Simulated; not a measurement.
# Barriers and T(E) in SiC/BP/TaC, part 5 of 5

Is SiC/BP/TaC a contact for electrons or for holes? The semiconductor is SiC zinc blende(111), undoped, with its far face capped by hydrogen, and the metal is TaC rock salt(111), with BP zinc blende(111) between them (whole bilayers). After relaxation the nearest pair at the metal is C–B at 2.46 Å, at a slant. The common net has a side of 3.097 Å, which strains the semiconductor by +0.0 %, the layer between by -3.7 % and the metal by -2.2 %, against typed lattice constants near PBE's. The first steps treat the bulk crystals alone.

PBE DFT, plane waves, PAW files (the session's first sound run).

So far, transmission at the Fermi level (a spin, zone mean): step 5 (the contact's transmission, atomic planes in the barrier 4 …) 0.00403; step 6 (34 atoms, atomic planes in the barrier 6, gap between the …) 6.0e-4. Also channels of the lower lead: step 5 0.0278.

## 9. The first cell with another functional

This step: LDA DFT, plane waves, PAW files; ballistic transmission by layer matching between semi-infinite leads.

System of this step: SiC/BP/TaC. The cell holds 32 atoms: 14 C, 7 Si, 2 P, 2 B, 6 Ta and 1 H. Its edges and angles: a = 3.097 Å, b = 3.097 Å, c = 53.800 Å, α = 90.0°, β = 90.0°, γ = 120.0°. Regions: left electrode, 14 atoms (7 C and 7 Si); barrier, 4 atoms (2 P and 2 B); right electrode, 13 atoms (7 C and 6 Ta). Vacuum lies along c.

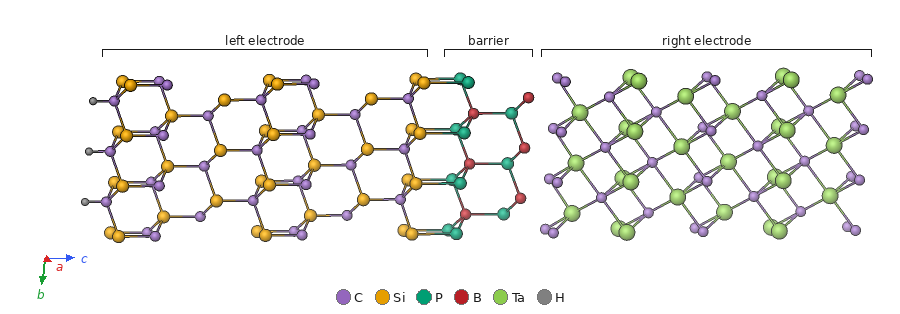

The cell of this step (carbon purple, silicon orange, phosphorus teal, boron red, tantalum green, hydrogen grey). Bonds to atoms that aren't drawn are left out. 1×3×1 cells are drawn. Some periodic images of atoms are drawn too.

The first cell is run again with another functional of like gap, which tests the alignment more than the gap.

input.yaml

```yaml
crystal:
  lattice:
    - [3.097, 0.0, 0.0]
    - [-1.5485, 2.6820806755, 0.0]
    - [0.0, 0.0, 53.799734652]
  atoms:
    - { symbol: C, position: [0.66666667, 0.33333333, 0.1505583634] }
    - { symbol: Si, position: [0.0, 0.0, 0.1623076655] }
    - { symbol: C, position: [0.0, 0.0, 0.1975599415] }
    - { symbol: Si, position: [0.33333333, 0.66666667, 0.2093092436] }
    - { symbol: C, position: [0.33333333, 0.66666667, 0.2445615196] }
    - { symbol: Si, position: [0.66666667, 0.33333333, 0.2563108217] }
    - { symbol: C, position: [0.66666667, 0.33333333, 0.2915630977] }
    - { symbol: Si, position: [0.0, 0.0, 0.3033123998] }
    - { symbol: C, position: [0.0, 0.0, 0.3385646758] }
    - { symbol: Si, position: [0.33333333, 0.66666667, 0.3503139779] }
    - { symbol: C, position: [0.33333333, 0.66666667, 0.385566254] }
    - { symbol: Si, position: [0.66666667, 0.33333333, 0.3973155561] }
    - { symbol: C, position: [0.66666667, 0.33333333, 0.4329046563] }
    - { symbol: Si, position: [0.0, 0.0, 0.443989518] }
    - { symbol: P, position: [0.0, 0.0, 0.4866339616] }
    - { symbol: B, position: [0.33333333, 0.66666667, 0.4992280662] }
    - { symbol: P, position: [0.33333333, 0.66666667, 0.535913107] }
    - { symbol: B, position: [0.66666667, 0.33333333, 0.5482253687] }
    - { symbol: C, position: [0.0, 0.0, 0.5797639022] }
    - { symbol: Ta, position: [0.33333333, 0.66666667, 0.6015389446] }
    - { symbol: C, position: [0.66666667, 0.33333333, 0.6259497085] }
    - { symbol: Ta, position: [0.0, 0.0, 0.650343521] }
    - { symbol: C, position: [0.33333333, 0.66666667, 0.6747373336] }
    - { symbol: Ta, position: [0.66666667, 0.33333333, 0.6991311462] }
    - { symbol: C, position: [0.0, 0.0, 0.7235249587] }
    - { symbol: Ta, position: [0.33333333, 0.66666667, 0.7479187713] }
    - { symbol: C, position: [0.66666667, 0.33333333, 0.7723125839] }
    - { symbol: Ta, position: [0.0, 0.0, 0.7967063964] }
    - { symbol: C, position: [0.33333333, 0.66666667, 0.821100209] }
    - { symbol: Ta, position: [0.66666667, 0.33333333, 0.8454940215] }
    - { symbol: C, position: [0.0, 0.0, 0.8698878341] }
    - { symbol: H, position: [0.66666667, 0.33333333, 0.1301121659] }
kpoints:
  mp_grid: { grid: [12, 12, 1] }
scf:
  occupations: { method: fermi_dirac, width: 0.1 }
  max_iter: 150
hamiltonian:
  xc: lda
efield:
  axis: 3
  dipole_correction: true
output:
  transmission:
    kmesh: [18, 18]
    e_range: [-2.5, 2.5]
    de: 0.05
    leads: [[5, 7], [24, 26]]
  dos: { projected: true, e_range: [-6, 5], de: 0.05 }
  write_potential: true
  write_density: true
  volumetric_format: npy
```

Launch:

```sh
$ dft run input.yaml --threads 4 --pin off --max-ram 16384MiB --backend cpu --events-out ev --progress --plain --runs-dir out
```

Numbers of over 12 decimals in the logs are rounded to 6 here.

The program printed:

```text
[...]
Crystal: 32 atoms, lattice volume = 446.882 Å³
Basis set: ecut = 420 eV, 8675 PW (Γ)
Bands: 122, of which v1, the nominal top of the filled ones, is band 90 counted from 1 (89 counted from 0)
Symmetry: 6 space group operations
[...]
k-points: 19 of 144 (time reversal used)
[...]
SCF iter   1: F=—  HF=-67531.127184 eV  |F-HF|=—  |Δ(HF+E_count)|=         —  Δρ=9.58e-3  dr2=1.19e1  ethr=1.77e-3  p=-0.157 e·Å  D=-6.34e-2 V/Å  ΔV_dip=3.41 eV  dr2_dipole=6.35e0  V_vac-E_F(+/−)=6.46/3.00 eV  ⟨swp⟩=8.5  Hψ=12634  notcnv=0  defer=72
[...]
SCF iter  18: F=-67530.843621 eV  HF=-67530.843622 eV  |F-HF|=1.81e-7  |Δ(HF+E_count)|=  7.42e-10  Δρ=1.00e-6  dr2=7.24e-8  ethr=5.59e-11  p=-0.180 e·Å  D=-7.30e-2 V/Å  ΔV_dip=3.93 eV  dr2_dipole=1.14e-7  V_vac-E_F(+/−)=6.89/2.96 eV  ⟨swp⟩=16.7  Hψ=10370  notcnv=0
[...]
SCF 1 converged in 18 iterations: F = -67530.843621 eV  dr2 = 7.24e-8
[...]
transmission: 161 of 1591 steps passed
transmission: 321 of 1591 steps passed
[...]
transmission: 1591 of 1591 steps passed
[...]
SCF converged after 18 iterations
Free energy (F): -67530.843621 eV
[...]
Internal energy: -67530.646673 eV  (E = F + TS)
E sigma→0 (E₀):  -67530.745147 eV
Entropy (-TS):   -0.196948 eV (-6.155 meV/atom)
Fermi energy:    9.166186 eV
Dipole field:    D = -0.073294 V/Å  (p = -0.181008 e·Å, saw-weighted, corrected)
Work function:   Φ+ = 6.9001 eV   Φ− = 2.9571 eV
[...]
--- Band table (eV; the first three rows and the last of 19) ---
  k-point 0: bands = [... 86 lower, 8.9654, 8.9654, 9.0263, 9.0263, 9.2870, 9.6689, 9.6689, 9.8497, ... 28 higher]
  k-point 1: bands = [... 86 lower, 8.4406, 8.6740, 9.1063, 9.2686, 9.6417, 9.7556, 10.0206, 10.1257, ... 28 higher]
  k-point 2: bands = [... 86 lower, 8.2092, 8.5252, 8.7214, 9.1095, 9.4083, 9.9113, 9.9377, 10.1368, ... 28 higher]
  k-point 18: bands = [... 86 lower, 8.1364, 8.5211, 9.7002, 10.2442, 10.2585, 10.2799, 10.8765, 10.9253, ... 28 higher]
--- Transmission ---
  basis      : 73 plane waves across, 43 finite elements along
  points     : 37, standing for a mesh of 18 x 18
[...]
channels       : 2.777778e-2 a spin
[...]
slowest decay  : 0.0795 /Å at (0.4444, 0.0556)
[...]
channels       : 1.203704e0 a spin
[...]
slowest decay  : 0.3051 /Å at (0.3333, 0.3333)
  junction   : crystal 0 to crystal 1, 16.95 to 37.74 Å
    transmission   : 4.142790e-3 a spin
[...]
```

Elapsed: 1.7 min, on 4 threads of Intel Xeon Platinum 8488C (Sapphire Rapids), shared host; peak memory 2.2 GiB.

Numbers from this step:

```
free energy                                         : -67530.8436 eV
Fermi energy                                        : 9.166 eV
transmission at the Fermi level (a spin, zone mean) : 0.004143
channels of the lower lead                          : 0.02778
potential step in the lower lead                    : 125.8 meV
potential step in the upper lead                    : 76 meV
```

One spin. Transmission, zone mean against energy, zero at the Fermi level:

```
energy (eV)  transmission, zone mean
    -2.5000                   0.0980
    -2.2500                   0.0743
    -2.1000                   0.0766
    -2.0000                   0.0609
    -1.9000                   0.0751
    -1.7500                   0.0472
    -1.5000                   1.1e-6
    -1.2500                        0
    -1.0000                        0
    -0.7500                        0
    -0.5000                        0
    -0.2500                        0
     0.0000                  0.00414
     0.2500                   0.0102
     0.5000                   0.0163
     0.7500                   0.0216
     1.0000                   0.0373
     1.2500                   0.0502
     1.5000                   0.0959
     1.7000                    0.190
     1.7500                    0.184
     2.0000                    0.165
     2.2500                    0.232
     2.3500                    0.275
     2.5000                    0.275
```

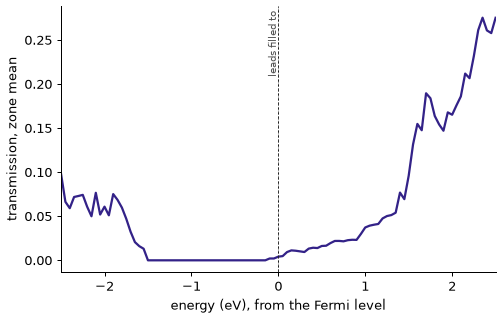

Transmission, zone mean against energy.

One spin. Table of open channels, zone mean by energy, zero at the Fermi level:

```
energy (eV)  lower lead  upper lead
    -2.5000        1.05       0.519
    -2.2500       0.731       0.407
    -2.0000       0.472       0.315
    -1.7500       0.287       0.358
    -1.5000      0.0648       0.627
    -1.2500           0       0.756
    -1.0000           0       0.861
    -0.7500           0       0.972
    -0.5000           0        1.06
    -0.2500           0        1.11
     0.0000      0.0278        1.20
     0.2500      0.0648        1.33
     0.5000       0.139        1.39
     0.7500       0.176        1.41
     1.0000       0.306        1.65
     1.2500       0.343        1.78
     1.5000       0.472        1.67
     1.7500       0.528        1.78
     2.0000       0.602        2.17
     2.2500       0.713        2.15
     2.5000       0.898        2.15
```

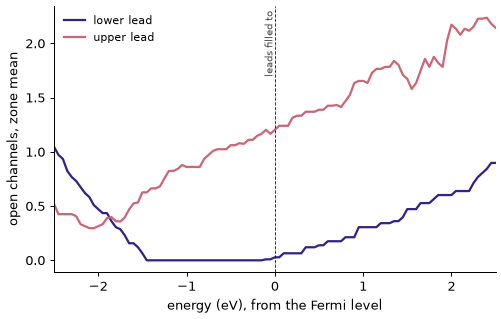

Open channels, zone mean, plotted against energy.

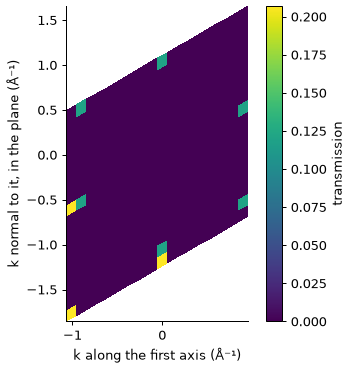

Transmission over k1 and k2. At 0.0000 eV from the Fermi level.

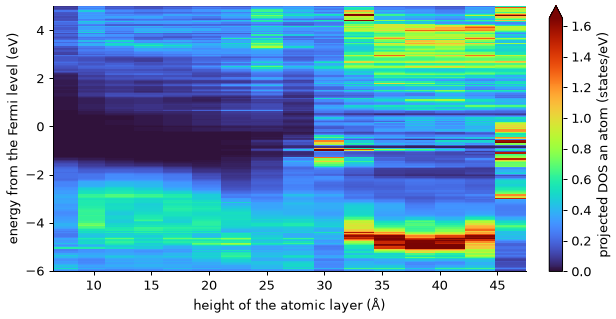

Projected DOS an atom over height of the atomic layer and energy from the Fermi level. Layers: H C Si C Si C Si C Si C Si C Si C Si P B P B C Ta C Ta C Ta C Ta C Ta C Ta C; projections on atoms miss part of the total, and the computed bands can run out at the top of the range; a column is the mean of 2 neighbouring layers, the last of those left over.

The semiconductor's channels close between -1.50 and -0.10 eV. In the worse lead the potential repeats within 126 meV, which the program flags as too much for a lead, so a field runs through the lead, as a polar stacking gives, or the lead is short. At one or more of this run's solves the program warned of density in the dipole ramp over its bound, where dipole, forces and levels can be off.

## 10. A repeat with changed settings

This step: PBE DFT, plane waves, PAW files; ballistic transmission by layer matching between semi-infinite leads; changed: output.transmission.kmesh = [4, 4].

It is meant to test whether the mesh across the current is converged. Where the input is shown as a difference, that is against the step before, not the twin.

Changes to input.yaml since step 9:

```diff
@@ -44,3 +44,3 @@
 hamiltonian:
-  xc: lda
+  xc: pbe
 efield:
@@ -50,3 +50,3 @@
   transmission:
-    kmesh: [18, 18]
+    kmesh: [4, 4]
     e_range: [-2.5, 2.5]
```

The program printed:

```text
[...]
Crystal: 32 atoms, lattice volume = 446.882 Å³
Basis set: ecut = 420 eV, 8675 PW (Γ)
Bands: 122, of which v1, the nominal top of the filled ones, is band 90 counted from 1 (89 counted from 0)
Symmetry: 6 space group operations
[...]
k-points: 19 of 144 (time reversal used)
[...]
SCF iter   1: F=—  HF=-69400.757154 eV  |F-HF|=—  |Δ(HF+E_count)|=         —  Δρ=1.04e-2  dr2=1.68e1  ethr=1.77e-3  p=-0.157 e·Å  D=-6.34e-2 V/Å  ΔV_dip=3.41 eV  dr2_dipole=7.52e0  V_vac-E_F(+/−)=6.13/2.68 eV  ⟨swp⟩=8.6  Hψ=12832  notcnv=0  defer=68
[...]
SCF iter  15: F=-69400.447812 eV  HF=-69400.447812 eV  |F-HF|=2.63e-8  |Δ(HF+E_count)|=   4.82e-8  Δρ=1.38e-6  dr2=3.01e-8  ethr=5.59e-11  p=-0.179 e·Å  D=-7.25e-2 V/Å  ΔV_dip=3.90 eV  dr2_dipole=4.25e-9  V_vac-E_F(+/−)=6.66/2.76 eV  ⟨swp⟩=18.5  Hψ=10245  notcnv=0
[...]
SCF 1 converged in 15 iterations: F = -69400.447812 eV  dr2 = 3.01e-8
[...]
transmission: 20 of 172 steps passed
transmission: 36 of 172 steps passed
[...]
transmission: 172 of 172 steps passed
[...]
SCF converged after 15 iterations
Free energy (F): -69400.447812 eV
[...]
Internal energy: -69400.251117 eV  (E = F + TS)
E sigma→0 (E₀):  -69400.349465 eV
Entropy (-TS):   -0.196695 eV (-6.147 meV/atom)
Fermi energy:    9.447914 eV
Dipole field:    D = -0.072464 V/Å  (p = -0.178958 e·Å, saw-weighted, corrected)
Work function:   Φ+ = 6.6629 eV   Φ− = 2.7646 eV
[...]
--- Band table (eV; the first three rows and the last of 19) ---
  k-point 0: bands = [... 86 lower, 9.2496, 9.2496, 9.3277, 9.3277, 9.5547, 9.9376, 9.9376, 10.1239, ... 28 higher]
  k-point 1: bands = [... 86 lower, 8.7247, 8.9649, 9.4046, 9.5391, 9.9270, 10.0286, 10.3332, 10.4091, ... 28 higher]
  k-point 2: bands = [... 86 lower, 8.4805, 8.8266, 9.0022, 9.4156, 9.6852, 10.2211, 10.2242, 10.4141, ... 28 higher]
  k-point 18: bands = [... 86 lower, 8.4056, 8.7799, 9.9974, 10.5298, 10.5463, 10.5669, 11.1712, 11.2283, ... 28 higher]
--- Transmission ---
  basis      : 73 plane waves across, 43 finite elements along
  points     : 4, standing for a mesh of 4 x 4
[...]
channels       : 1.875000e-1 a spin
[...]
slowest decay  : 0.2501 /Å at (0.0000, 0.0000)
[...]
channels       : 1.500000e0 a spin
[...]
junction   : crystal 0 to crystal 1, 16.95 to 37.74 Å
    transmission   : 3.777868e-2 a spin
[...]
```

It took 50 s on 4 threads; peak memory 2.2 GiB.

This number moved little. The mean transmission between -2.50 and +2.50 eV is 0.0585 against 0.0593 in the twin: a change of -1 %, at 0.53 times the CPU time.

Side by side:

```
                                           quantity  this run  sound run  difference
transmission at the Fermi level (a spin, zone mean)  0.037779  0.0040342      0.0337
                         channels of the lower lead    0.1875   0.027778       0.160
                         channels of the upper lead       1.5     1.2037       0.296
```

One result that differs is the transmission at the Fermi level (a spin, zone mean), 0.0378 against 0.00403.

## 11. Outcome

| Quantity | Value |
| --- | --- |
| valence edge of the semiconductor lead against the Fermi level, 4 planes | -1.55 eV |
| conduction edge of the semiconductor lead against the Fermi level, 4 planes | -0.10 eV |
| valence edge of the semiconductor lead against the Fermi level, 6 planes | -1.50 eV |
| conduction edge of the semiconductor lead against the Fermi level, 6 planes | -0.10 eV |
| valence edge of the semiconductor lead against the Fermi level, 8 planes | -1.50 eV |
| conduction edge of the semiconductor lead against the Fermi level, 8 planes | -0.05 eV |
| valence edge of the semiconductor lead against the Fermi level, LDA | -1.50 eV |
| conduction edge of the semiconductor lead against the Fermi level, LDA | -0.10 eV |

**Reading.** The metal's Fermi level lies at the conduction edge of the semiconductor (edges at -1.55 and -0.10 eV), so no Schottky barrier is left for electrons in the semiconductor, and the layer between limits the current. The edges are read from the typed mesh and energy grid, to 0.05 eV at best; the semiconductor's potential still steps by 126 meV a period, so they depend on where the lead is cut. Adding 4 atomic planes to the layer under the metal moves the conduction edge by +0.05 eV, about one grid step or less. LDA moves the edges to -1.50 and -0.10 eV, 1.40 eV apart on the grid against 1.45 eV. The semiconductor is undoped and only a few nanometres thick, with its far face capped by hydrogen. A semilocal functional narrows gaps, and the two barriers add up to the gap, so their sum is too small. No spin-orbit coupling, phonons, disorder or image charges enter; the interfaces are ordered, one cell wide and lattice-matched by strain. Semilocal gaps are too small, which can bring a band edge of the barrier nearer to the Fermi level than it is.

[Logs are printed without paths, hosts, clocks, repeated set-up lines and the standing remarks that a program may print on its own settings, such as how far it seeks lower states.]

[Hosts, paths, dates, database ids (printed as entryN), source tags and the programs' standing remarks are cut or masked in the printed files.]
